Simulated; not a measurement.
**C₃H₃AlF₂O₂ (charge −1): single-point calculation**

C₃H₃AlF₂O₂, charge −1, multiplicity 3, set up with UKS revPBE-d4/cc-pVDZ.

The geometry comes from this level: PBE0-D4/def2-TZVP.

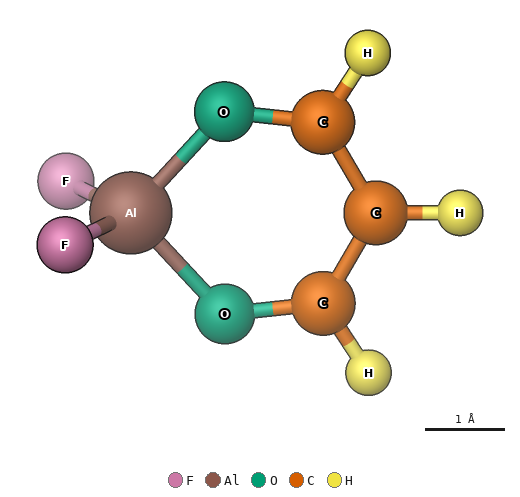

The input geometry (ball-and-stick view, seen at a tilt). Sticks mark near contacts. Bond lengths as drawn: Al–F 1.65 Å, Al–O 1.81 Å, C–C 1.39 Å, C–H 1.08 to 1.09 Å and C–O 1.27 Å.

**Outcome**

```csv
quantity,value
outcome,refused by the program
hardware,"4 threads of Arm Neoverse V2, 23 GiB of memory available, shared host"
```

**What went wrong**

The input was spoiled on purpose: the charge and multiplicity don't fit the number of electrons. The program refused the input: “a molecule whose nuclei and cores have a total charge of 68 cannot have a net charge of -1 together with 2 unpaired electrons”

**Input**
```yaml
crystal:
  periodic: [false, false, false]
  atoms:
    - {symbol: F, position_ang: [-0.735754, -1.987452, 2.043181]}
    - {symbol: Al, position_ang: [0.414215, -1.059488, 1.319319]}
    - {symbol: F, position_ang: [1.963573, -1.147408, 1.866639]}
    - {symbol: O, position_ang: [-0.124918, 0.668488, 1.285238]}
    - {symbol: C, position_ang: [-0.392631, 1.330106, 0.236686]}
    - {symbol: C, position_ang: [-0.323392, 0.847848, -1.063807]}
    - {symbol: C, position_ang: [0.061149, -0.458675, -1.335417]}
    - {symbol: O, position_ang: [0.381967, -1.329344, -0.470615]}
    - {symbol: H, position_ang: [-0.702283, 2.366137, 0.399273]}
    - {symbol: H, position_ang: [-0.575698, 1.504492, -1.883781]}
    - {symbol: H, position_ang: [0.099072, -0.791804, -2.376216]}
basis:
  gaussian: {orbitals: cc-pVDZ, nuclear_model: gaussian, point_charges: [{charge: 2.00, position_ang: [6.696, -0.066, -0.325]}]}
total_charge: -1
magnetization: {spin_polarized: true, initial_magnetization: 2}
hamiltonian: {xc: {name: revPBE}, dispersion: d4}
output: {forces: true}
```

Launched with:
```bash
dft run in.yaml --threads 4 --pin off --events-out ev --progress --plain --max-ram 11315MiB
```

**Output**
```
Error: a molecule whose nuclei and cores have a total charge of 68 cannot have a net charge of -1 together with 2 unpaired electrons
```

Timing: the run behind this (11 atoms in its input) lasted 0.05 s of wall time on 4 threads of Arm Neoverse V2. The machine was shared, so the time is rough. The program was a development build.
